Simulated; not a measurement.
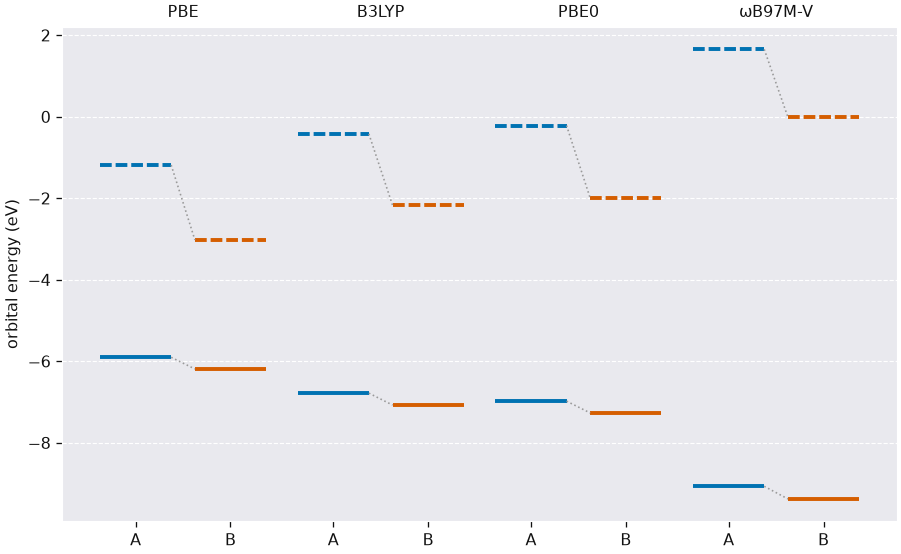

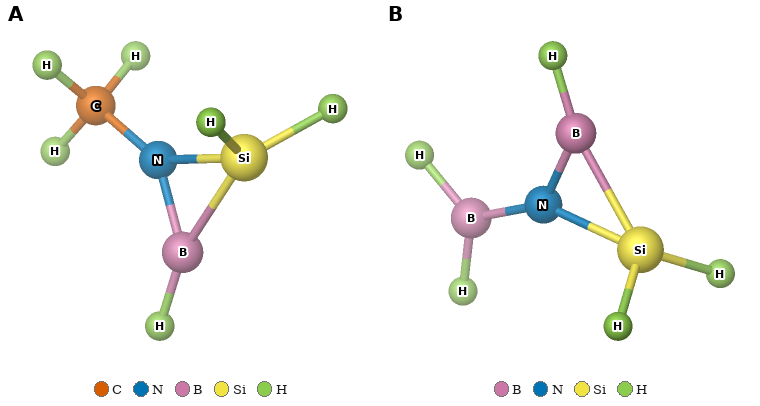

One change: A, CH₆BNSi (SMILES CN1B[SiH2]1), becomes B, B₂SiNH₅ (SMILES BN1B[SiH2]1). CH₃ on N is replaced by BH₂. HOMO (solid) and LUMO (dashed) computed in def2-TZVPP at PBE0-D4/def2-TZVP geometries, both minima by their frequencies, gas phase. Empty levels above zero depend strongly on the basis.

Question: What does the change do to HOMO and LUMO?

Answer: PBE: the HOMO falls by 0.29 eV, the LUMO falls by 1.84 eV, and the separation goes from 4.72 to 3.17 eV. B3LYP: the HOMO falls by 0.29 eV, the LUMO falls by 1.76 eV, and the separation goes from 6.36 to 4.90 eV. PBE0: the HOMO falls by 0.29 eV, the LUMO falls by 1.79 eV, and the separation goes from 6.76 to 5.27 eV. ωB97M-V: the HOMO falls by 0.31 eV, the LUMO falls by 1.67 eV, and the separation goes from 10.72 to 9.36 eV.

Question: Do the functionals agree on the effect?

Answer: They agree on the direction for both levels; the HOMO shift lies between −0.31 and −0.29 eV and the LUMO shift between −1.84 and −1.67 eV, while the separations themselves differ by up to 6.2 eV between functionals.
